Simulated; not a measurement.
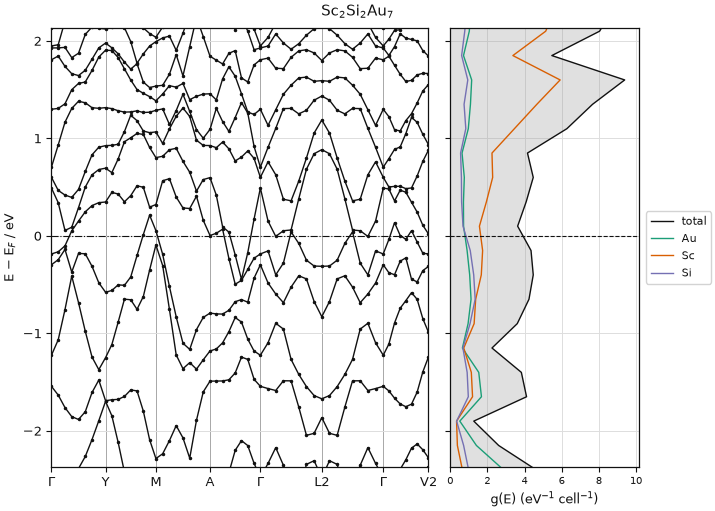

Band structure and density of states. Energies are counted from the Fermi level. The path runs straight from each named point to the next. The partial curves are projected on Löwdin-orthogonalised atomic shells.

Structure: Sc₂Si₂Au₇, space group C2/m, 11 atoms in the cell, a structure borrowed from another compound; a = 6.20 Å, b = 6.20 Å, c = 5.42 Å, α = 82.28°, β = 82.28°, γ = 105.15°.

Level of theory: DFT with PBE, PAW plane waves, no spin polarisation, 5×5×5 k mesh, Methfessel-Paxton smearing of 0.087 eV.

### Metal, semiconductor or insulator?

A metal: 3 bands cross the Fermi level along this path.

### Which levels at Γ lie nearest to the Fermi level?

At Γ the nearest levels lie 0.18 eV below and 0.49 eV above the Fermi level.

### Where is the tallest peak in the window, and which states make it?

The tallest peak in the window is at 1.6 eV; by projected weight it is Sc (75 %) and Au (15 %).

The structure was built from a prototype or by substitution, so it need not be a known phase. The atoms aren't at rest in this cell (largest force 11.2 eV/Å), so the relaxed material can differ. The cell is at 87 GPa in this functional. Spin-orbit coupling is left out, which matters for Au.

The run behind this (11 atoms in its input) took 5.5 min of wall time on one thread (processor not recorded). The program was a development build.
